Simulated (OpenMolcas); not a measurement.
# Single-point calculation, with input and output: GaHCl₂O

GaHCl₂O, computed with NEVPT2/def2-SVP (OpenMolcas 26.06).

A bond length was changed on purpose from its optimised value.

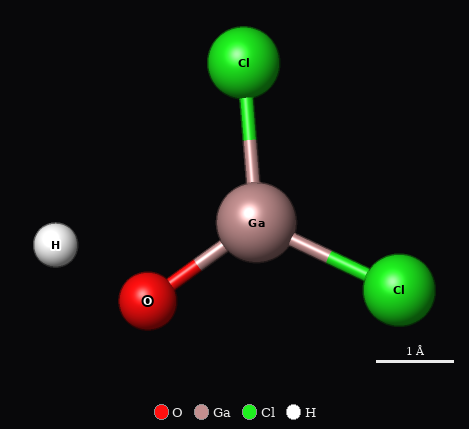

**Figure 1.** The input geometry (ball-and-stick view, seen on its broad side). Sticks mark near contacts.

### Results in brief

- outcome: converged
- total energy: −2917.807062 hartree
- basis functions: 87
- hardware: 1 thread of AMD EPYC (Zen 5), 176 GiB of memory available, shared host
- wall time: 7.8 s
- peak memory: 0.48 GiB

### The input
```
&gateway
  baslib=$CurrDir
  coord
  5
  angstrom
  O        0.589329       1.113215       0.491835
  Ga       0.453329      -0.635885       0.302735
  Cl       1.834829      -1.876285       1.303635
  Cl      -1.073071      -1.477685      -0.909865
  H       -0.415200       1.837400      -0.246000
  basis=def2-SVP
  group=NoSym

&seward

&rasscf
  fileorb=$CurrDir/step2.RasOrb
  spin=1
  nactel=8 0 0
  inactive=33
  ras2=8
  orblisting=Nothing
  orbappear=Compact

&caspt2
  pc-nevpt2
  frozen=20
```

Launch command:
```bash
export MOLCAS_MEM=1860
pymolcas step6.input > step6.log
```

### Output
```
--- Start Module: gateway ---

                                              &GATEWAY

                       available to each process: 1.9 GB of memory, 1 thread

 Basis Set     1 Label: O.DEF2-SVP
 Basis set is read from library:.
 basistype.tbl is not found

 Basis Set     2 Label: GA.DEF2-SVP
 Basis set is read from library:.
 basistype.tbl is not found

 Basis Set     3 Label: CL.DEF2-SVP
 Basis set is read from library:.
 basistype.tbl is not found

 Basis Set     4 Label: H.DEF2-SVP
 Basis set is read from library:.
 basistype.tbl is not found

++    Symmetry information:
      ---------------------

                    Character Table for C1

                             E
                    a        1  x, y, xy, Rz, z, xz, Ry, yz, Rx, I
--

++    Basis set information:
      ----------------------

      Basis set label: O.DEF2-SVP.........

      Electronic valence basis set:
      ------------------
      Associated Effective Charge   8.000000 au
      Associated Actual Charge      8.000000 au
      Nuclear Model: Point charge

      Shell  nPrim  nBasis  Cartesian Spherical Contaminant
         s       7       3        X
         p       4       2        X
         d       1       1                 X

      Basis set label: GA.DEF2-SVP.........

      Electronic valence basis set:
      ------------------
      Associated Effective Charge  31.000000 au
      Associated Actual Charge     31.000000 au
      Nuclear Model: Point charge

      Shell  nPrim  nBasis  Cartesian Spherical Contaminant
         s      14       5        X
         p      10       4        X
         d       6       3                 X

      Basis set label: CL.DEF2-SVP.........

      Electronic valence basis set:
      ------------------
      Associated Effective Charge  17.000000 au
      Associated Actual Charge     17.000000 au
      Nuclear Model: Point charge

      Shell  nPrim  nBasis  Cartesian Spherical Contaminant
         s      10       4        X
         p       7       3        X
         d       1       1                 X

      Basis set label: H.DEF2-SVP.........

      Electronic valence basis set:
      ------------------
      Associated Effective Charge   1.000000 au
      Associated Actual Charge      1.000000 au
      Nuclear Model: Point charge

      Shell  nPrim  nBasis  Cartesian Spherical Contaminant
         s       4       2        X
         p       1       1        X
--

++    Molecular structure info:
      -------------------------

                    ************************************************
                    **** Cartesian Coordinates / bohr, angstrom ****
                    ************************************************

     Center  Label                x              y              z                     x              y              z
        1      O1               1.113670       2.103671       0.929433              0.589329       1.113215       0.491835
        2      GA2              0.856668      -1.201648       0.572086              0.453329      -0.635885       0.302735
        3      CL3              3.467324      -3.545665       2.463513              1.834829      -1.876285       1.303635
        4      CL4             -2.027810      -2.792420      -1.719396             -1.073071      -1.477685      -0.909865
        5      H5              -0.784614       3.472183      -0.464873             -0.415200       1.837400      -0.246000

                    ***************************************
                    *    InterNuclear Distances / bohr    *
                    ***************************************

               1 O1            2 GA2           3 CL3           4 CL4           5 H5
    1 O1       0.000000
    2 GA2      3.334500        0.000000
    3 CL3      6.309365        3.985905        0.000000
    4 CL4      6.391941        4.012687        6.946986        0.000000
    5 H5       2.724041        5.061007        8.712325        6.508810        0.000000

                    *******************************************
                    *    InterNuclear Distances / angstrom    *
                    *******************************************

               1 O1            2 GA2           3 CL3           4 CL4           5 H5
    1 O1       0.000000
    2 GA2      1.764541        0.000000
    3 CL3      3.338772        2.109250        0.000000
    4 CL4      3.382469        2.123422        3.676186        0.000000
    5 H5       1.441500        2.678169        4.610364        3.444314        0.000000
--

            Nuclear Potential Energy            435.98134092 au

--- Stop Module: gateway /rc=_RC_ALL_IS_WELL_ ---

--- Start Module: seward ---

                                              &SEWARD

                       available to each process: 1.9 GB of memory, 1 thread

               SEWARD will generate:
                  Multipole Moment integrals up to order  2
                  Kinetic Energy integrals
                  Nuclear Attraction integrals (point charge)
                  One-Electron Hamiltonian integrals
                  Velocity integrals
                  Orbital angular momentum around (  0.8110  -1.7150   0.5123 )
                  Velocity quadrupole around (  0.8110  -1.7150   0.5123 )
                  Two-Electron Repulsion integrals

                   Integrals are discarded if absolute value <: 1.00E-14
                   Integral cutoff threshold is set to       <: 1.00E-16

            Nuclear Potential Energy            435.98134092 au

      Basis set specifications :
      Symmetry species         a
      Basis functions           87

--- Stop Module: seward /rc=_RC_ALL_IS_WELL_ ---
--- Module seward spent 1 second ---

--- Start Module: rasscf ---

                                              &RASSCF

                       available to each process: 1.9 GB of memory, 1 thread

      Header of the ONEINT file:
      --------------------------

      OrdInt status: non-squared

      Cartesian coordinates in angstrom:
      -----------------------------------------------------
      No.  Label        X            Y            Z
      -----------------------------------------------------
       1   O1         0.58932900   1.11321500   0.49183500
       2   GA2        0.45332900  -0.63588500   0.30273500
       3   CL3        1.83482900  -1.87628500   1.30363500
       4   CL4       -1.07307100  -1.47768500  -0.90986500
       5   H5        -0.41520000   1.83740000  -0.24600000
      -----------------------------------------------------
      Nuclear repulsion energy =  435.98134092

++    Wave function specifications:
      -----------------------------

      Number of closed shell electrons          66
      Number of electrons in active shells       8
      Max number of holes in RAS1 space          0
      Max nr of electrons in RAS3 space          0
      Number of inactive orbitals               33
      Number of active orbitals                  8
      Number of secondary orbitals              46
      Spin quantum number                      0.0
      State symmetry                             1
--

++    Orbital specifications:
      -----------------------

      Symmetry species                           1
                                                 a
      Frozen orbitals                            0
      Inactive orbitals                         33
      Active orbitals                            8
      RAS1 orbitals                              0
      RAS2 orbitals                              8
      RAS3 orbitals                              0
      Secondary orbitals                        46
      Deleted orbitals                           0
      Number of basis functions                 87
--

++    CI expansion specifications:
      ----------------------------

      Number of CSFs                          1764
      Number of spin combinations             2485
      Number of determinants                  4900
      Number of root(s) required                 1
      Root chosen for geometry opt.              1
      CI root used                               1

      highest root included in the CI            1
      max. size of the explicit Hamiltonian    200
--

++    Optimization specifications:
      ----------------------------

      RASSCF algorithm: Conventional
      Maximum number of macro iterations       200
      Maximum number of SX iterations          100
      Threshold for RASSCF energy            1.000E-08
      Threshold for max MO rotation          1.000E-01
      Threshold for max BLB element          1.000E-04
      Level shift parameter                  5.000E-01
      Make Quasi-Newton update
--

      The MO-coefficients are taken from the file:
      step2.RasOrb
      Title: RASSCF average (pseudo-natural) orbitals

      Total molecular charge    0.00

      ************************************************************************************************************************
      *                                            Wave function control section                                             *
      ************************************************************************************************************************

                                         RASSCF iterations: Energy and convergence statistics
                                         ----------------------------------------------------

          iter iter root      energy       change     param      element    value   shift minimum  type update hh:mm:ss
 Nr of preliminary CI iterations:   4
      Total energies have been shifted. Add                -2000.00 au
        1   1    7    1  -917.26815217    0.00E+00  -1.21E-03   36  72 1 -1.67E-04*  0.00   0.00    SX    NO    0:00:00
        2   1    6    1  -917.26815258   -4.06E-07*  4.64E-04   36  56 1  3.34E-05   0.00   0.00    SX    NO    0:00:00
        3   1    6    1  -917.26815266   -8.57E-08* -3.58E-04   28  36 1  1.18E-05   0.00   0.00    SX    NO    0:00:00
        4   6    7    1  -917.26815799   -5.33E-06*  7.26E-04   36  72 1  1.04E-04*  0.00   0.00    SX    NO    0:00:00
        5   3    6    1  -917.26815818   -1.89E-07*  4.17E-04   36  72 1  3.97E-05   0.00   1.57    LS   YES    0:00:00
        6   3    7    1  -917.26815821   -2.99E-08* -1.76E-04   34  53 1  3.89E-05   0.00   1.02    QN   YES    0:00:00
        7   3    6    1  -917.26815824   -2.33E-08* -2.80E-04   34  53 1  1.72E-05   0.00   1.43    QN   YES    0:00:00
        8   3    6    1  -917.26815825   -1.31E-08* -3.42E-04   26  61 1  7.63E-06   0.00   1.44    QN   YES    0:00:00
        9   3    6    1  -917.26815826   -8.75E-09   4.30E-04   34  53 1 -1.56E-05   0.00   1.65    QN   YES    0:00:00
      Convergence after  9 iterations
       10   3    6    1  -917.26815826   -7.19E-09   4.30E-04   34  53 1 -1.53E-05   0.00   1.65    QN   YES    0:00:00

      ************************************************************************************************************************
                                                      Wave function printout:
                       occupation of active orbitals, and spin coupling of open shells (u,d: Spin up or down)
      ************************************************************************************************************************

      Note: transformation to natural orbitals
      has been made, which may change the order of the CSFs.

      printout of CI-coefficients larger than  0.05 for root  1
      energy=   -2917.268158
      conf/sym  11111111     Coeff  Weight
             1  22220000  -0.96245 0.92631
            27  22200002   0.18126 0.03285
            44  2u2du00d   0.06158 0.00379
            55  u22d0u0d   0.05948 0.00354
            63  22020020   0.05986 0.00358
            88  20222000   0.07560 0.00572
            99  ud22ud00   0.06396 0.00409
           110  02220200   0.06755 0.00456
           134  u22u0d0d  -0.05172 0.00268
           148  uu22dd00   0.05805 0.00337

      Natural orbitals and occupation numbers for root  1
      sym 1:   1.973158   1.969821   1.986781   1.917848   0.031591   0.025968   0.011704   0.083129

      ************************************************************************************************************************
      *                                                    Final results                                                     *
      ************************************************************************************************************************

++    Final optimization conditions:
      ------------------------------

      Average CI energy                           -2917.26815826
      RASSCF energy for state  1                  -2917.26815826
      Super-CI energy                                -0.00000000
      RASSCF energy change                            0.00000000
      Max change in MO coefficients               7.321E-04
      Max non-diagonal density matrix element     4.297E-04
      Maximum BLB matrix element                 -1.531E-05
      (orbital pair  34,  53 in symmetry   1)
      Norm of electronic gradient            4.422E-05
--

      Final state energy(ies):
      ------------------------

::    RASSCF root number  1 Total energy:  -2917.26815826
      Von Neumann Entropy (Root   1) =  0.51839

      Mulliken population analysis for root number:  1
      -----------------------------------------------

++    Molecular charges:
      ------------------

      Mulliken charges per centre
      ---------------------------

                O1      GA2     CL3     CL4     H5
      Total    8.5694 30.0305 17.3237 17.3324  0.7440

      N-E     -0.5694  0.9695 -0.3237 -0.3324  0.2560

      Total electronic charge=   74.000000

      Total            charge=   -0.000000
--

      Expectation values of various properties for root number:  1
      -----------------------------------------------------------

++    Molecular properties:
      ---------------------

      Charge (e):
                      =   -0.0000
      Dipole Moment (debye):
      Origin of the operator (angstrom)=    0.4292   -0.9075    0.2711
                   X= -1.1519E+00               Y=  1.4108E+00               Z= -8.1852E-01           Total=  1.9968E+00
      Quadrupole Moment (debye*angstrom):
      Origin of the operator (angstrom)=    0.4292   -0.9075    0.2711
                  XX= -4.8387E+01              XY= -3.6699E+00              XZ= -3.2623E+00              YY= -4.7295E+01
                  YZ= -2.9658E+00              ZZ= -4.7013E+01
      In traceless form (debye*angstrom)
                  XX= -1.2329E+00              XY= -5.5049E+00              XZ= -4.8935E+00              YY=  4.0510E-01
                  YZ= -4.4486E+00              ZZ=  8.2784E-01
--

      Average orbitals are written to the RASORB file
      Natural orbitals for root   1 are written to the RASORB.1 file
      Spin density orbitals for root   1 are written to the SPDORB.1 file

--- Stop Module: rasscf /rc=_RC_ALL_IS_WELL_ ---
--- Module rasscf spent 3 seconds ---

--- Start Module: caspt2 ---

                                              &CASPT2

                       available to each process: 1.9 GB of memory, 1 thread

 ###############################################################################
 ###    WARNING: User changed nr of frozen orbitals.                         ###
 ###############################################################################

++    Wave function specifications:
      -----------------------------

      Number of closed shell electrons          26
      Number of electrons in active shells       8
      Max number of holes in RAS1 space          0
      Max number of electrons in RAS3 space      0
      Number of inactive orbitals               13
      Number of active orbitals                  8
      Number of secondary orbitals              46
      Spin quantum number                      0.0
      State symmetry                             1
      Number of CSFs                          1764
      Number of CASSCF root(s) available         1
      NEVPT2 state passed to geometry opt.       1
      A file JOBMIX will be created
      This is a CASSCF or RASSCF reference function
--

++    Orbital specifications:
      -----------------------

      Symmetry species                           1
                                                 a
      Frozen orbitals                           20
      Inactive orbitals                         13
      Active orbitals                            8
      Secondary orbitals                        46
      Deleted orbitals                           0
      Number of basis functions                 87
--

++    NEVPT2 specifications:
      ----------------------

      Type of calculation                        SS-NEVPT2
      Internal contraction for energies          partially and strongly contracted
                                                 (PC-NEVPT2 and SC-NEVPT2)
      Denominator threshold for SC-NEVPT2        1.00E-09
      Fock operator                              state-specific
      0th-order Hamiltonian                      DYALL
      IPEA shift                                 0.00
      Real shift                                 0.00
      Imaginary shift                            0.00
      The input orbitals will be transformed to quasi-canonical
--

--------------------------------------------------------------------------------
 Estimated memory requirements:
  POLY3 :                   450746
  RHS:                      483862
  SIGMA :                   699696
  PRPCTL:                        0
 Available workspace:    232473126

++ NEVPT2 computation for group   1

********************************************************************************
 Multi-State initialization phase begins for group   1
--------------------------------------------------------------------------------
********************************************************************************
 Compute H0 matrices for state    1
--------------------------------------------------------------------------------
--------------------------------------------------------------------------------
 H0 matrices have been computed.

********************************************************************************
  NEVPT2 EQUATION SOLUTION
--------------------------------------------------------------------------------

  Total nr of NEVPT2 parameters:
   Before reduction:      641465
   After  reduction:      640395

 Variance of |WF0>:       2.3037482519
-----------------------------------------------------------------------------------------------------------------------------

  FINAL PC-NEVPT2 RESULT:

      Reference energy:       -2917.2681582648
      E2 (Non-variational):      -0.5389035654
      E2 (Variational):          -0.5389035654
      Total energy:           -2917.8070618302
      Residual norm:              0.0000000000
      Reference weight:           0.86748

      Contributions to the PC-NEVPT2 correlation energy
      Active & Virtual Only:         -0.0572270671
      One Inactive Excited:          -0.1179237343
      Two Inactive Excited:          -0.3637527639

  FINAL SC-NEVPT2 RESULT:

      Reference energy:       -2917.2681582648
      E2 (Non-variational):      -0.5371267799
      E2 (Variational):          -0.5371267799
      Total energy:           -2917.8052850447
      Residual norm:              0.0000000000
      Reference weight:           0.86887

      Contributions to the SC-NEVPT2 correlation energy
      Active & Virtual only:         -0.0561584839
      One Inactive Excited:          -0.1173291405
      Two Inactive Excited:          -0.3636391556

++ Denominators, etc.
--------------------------------------------------------------------------------------------------------------
 Report on small energy denominators, large coefficients, and large energy contributions.
CASE  SYMM ACTIVE-MIX  NON-ACTIVE INDICES          DENOMINATOR     RHS VALUE       COEFFICIENT     CONTRIBUTION
VJTU     1  Mu1.0002  In1.029                      -0.06292701      0.00010549      0.00167641      0.00000018
VJTU     1  Mu1.0002  In1.030                      -0.13034172     -0.00001017     -0.00007806      0.00000000
VJTU     1  Mu1.0002  In1.031                      -0.13244395      0.00013793      0.00104145      0.00000014
VJTU     1  Mu1.0002  In1.032                      -0.14896888      0.00000676      0.00004541      0.00000000
VJTU     1  Mu1.0002  In1.033                      -0.15209752     -0.00009025     -0.00059335      0.00000005
BJAIM    1  Se1.057 In1.032 Se1.057 In1.033         2.99453783     -0.08165875      0.02726923     -0.00222677
--

   (Skipping property calculation,
    use PROP keyword to activate)
--

  Total PC-NEVPT2 energies:
::    PC-NEVPT2 Root  1     Total energy:  -2917.80706183

  A NEW JOBIPH FILE NAMED 'JOBMIX' IS PREPARED.
********************************************************************************
--- Stop Module: caspt2 /rc=_RC_ALL_IS_WELL_ ---
--- Module caspt2 spent 2 seconds ---

.##################.
.# Happy landing! #.
.##################.

    Timing: Wall=7.46 User=6.43 System=1.03
```
